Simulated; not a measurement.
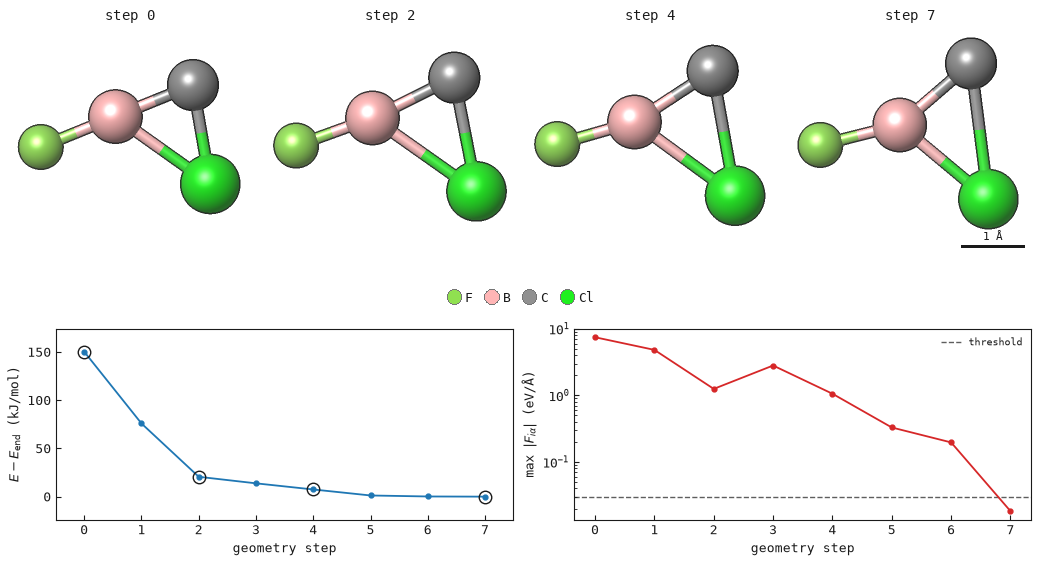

Frames of a relaxation of BCClF (multiplicity 2), marked on the history of the run. The picture is a ball-and-stick view, seen face on.

It is one of the separated reactants of a reaction.

All numbers below come from UKS PBE-D4/def2-SVP. Set-up: force threshold 0.03 eV/Å; at most 250 steps.

### Describe the path.

The energy falls by 150.3 kJ/mol in 7 geometry steps. The largest force component goes from 7.5 to 0.018 eV/Å. The largest move after the best rigid fit is that of the C atom, 0.35 Å. Largest moves by element: C 0.35 Å, Cl 0.25 Å, B 0.15 Å, F 0.03 Å. Near-neighbour distances that change, for instance: C–Cl 1.612 → 2.195 Å, B–C 1.340 → 1.511 Å, B–F 1.292 → 1.311 Å, B–Cl 1.860 → 1.848 Å. Bond angles that change, for instance: F–B–C 180.0° → 153.3°, C–B–Cl 57.8° → 80.9°, B–C–Cl 77.5° → 56.3°. From step 0 to 2: the Cl atom moves most (0.16 Å), energy −129.7 kJ/mol. From step 2 to 4: the C atom moves most (0.11 Å), energy −13.2 kJ/mol. From step 4 to 7: the C atom moves most (0.12 Å), energy −7.44 kJ/mol.

The run behind this (4 atoms in its input) needed 20 s on 2 threads of Arm Neoverse N1. Launch command: `dft run in.yaml --threads 2 --pin off --events-out ev --progress --plain --max-ram 4352MiB`. The host was shared with other jobs. The program was a development build.
